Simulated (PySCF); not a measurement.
C4H9NOSi2

```xyz
17

N    -3.8428    0.9481    2.2378
C    -3.2884    0.6011    1.2817
C    -2.5471    0.1656    0.1053
C    -1.4090    1.1254   -0.3618
Si   -0.5203   -0.4322   -0.9612
O     1.1015   -0.6072   -0.7193
Si    2.3826   -0.4121    0.3219
C    -1.7501   -1.1646    0.2724
H    -3.2755    0.0480   -0.7147
H    -0.8966    1.5565    0.5134
H    -1.7137    1.9401   -1.0318
H    -0.7945   -0.7837   -2.3817
H     3.6423   -0.6325   -0.4396
H     2.3710    0.9697    0.8905
H     2.2859   -1.3987    1.4384
H    -1.3038   -1.2095    1.2793
H    -2.3127   -2.0902    0.0934
```

Geometry: PBE0-D3(BJ)/def2-SVP.

Computed with wB97X-D/def2-SVPD, SCF density, gas phase in PySCF.

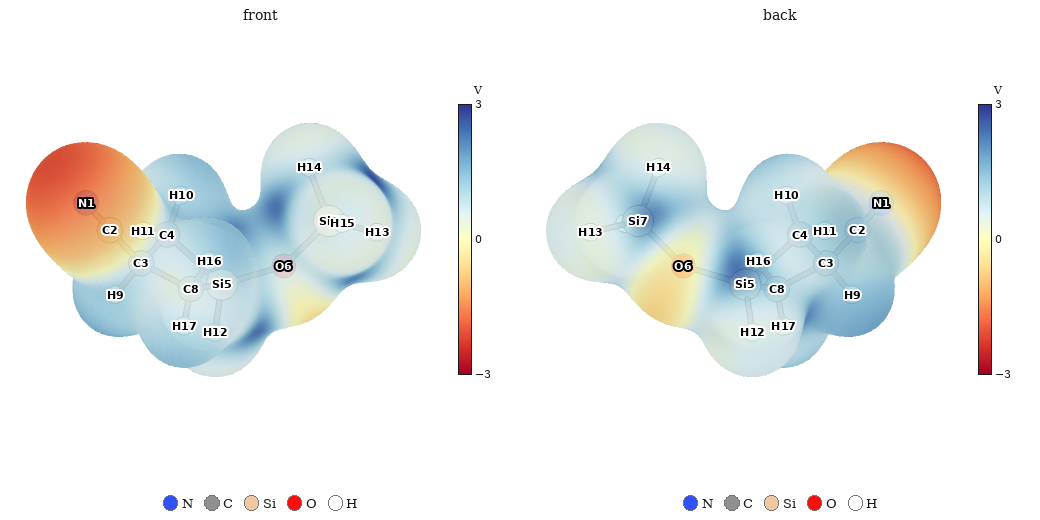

Figure 1. The molecular electrostatic potential painted on the density surface at 0.004 e/bohr³, seen from the front and from behind; red is negative and blue positive.

**Which sites attract a positive test charge, and which a negative one?**

A positive charge is drawn to the negative regions and a negative charge to the positive ones. The most negative region (about −2.1 V) lies over N1, the most positive (about +2.5 V) over Si5 and Si7. N1 is a likely acceptor of a hydrogen bond.

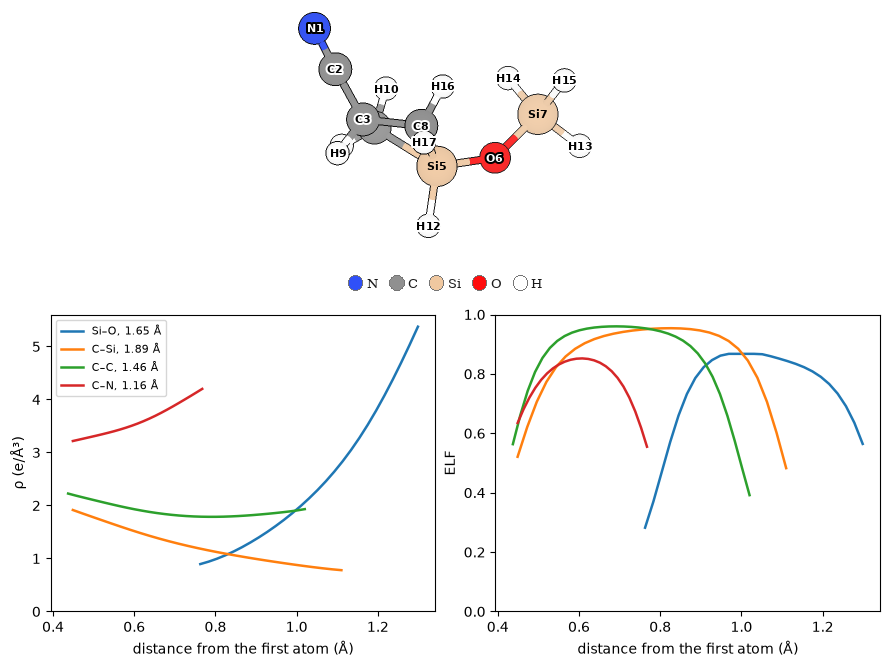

Figure 2. Electron density and ELF along straight lines between neighbouring atoms. The curves leave out the atomic cores. The structure is drawn too.

**Compare the contacts.**

Si–O (1.65 Å): the density is about 1.1 e/Å³ at the midpoint; the ELF peaks at about 0.85 between the atoms, as expected for a polar covalent bond.
C–Si (1.89 Å): ρ at the midpoint is about 0.94 e/Å³; the ELF peaks at about 0.95 between the atoms, as expected for localised, covalent bonding.
C–C (1.46 Å): ρ is about 1.8 e/Å³ halfway; the ELF peaks at about 0.95 between the atoms (a covalent bond).
C–N (1.16 Å): ρ is about 3.5 e/Å³ halfway; the ELF peaks at about 0.85 between the atoms; a multiple bond.

Timing: the TDDFT wB97X-D/def2-SVPD run behind this (17 atoms in its input) took 94 s of wall time on one thread (processor not recorded).
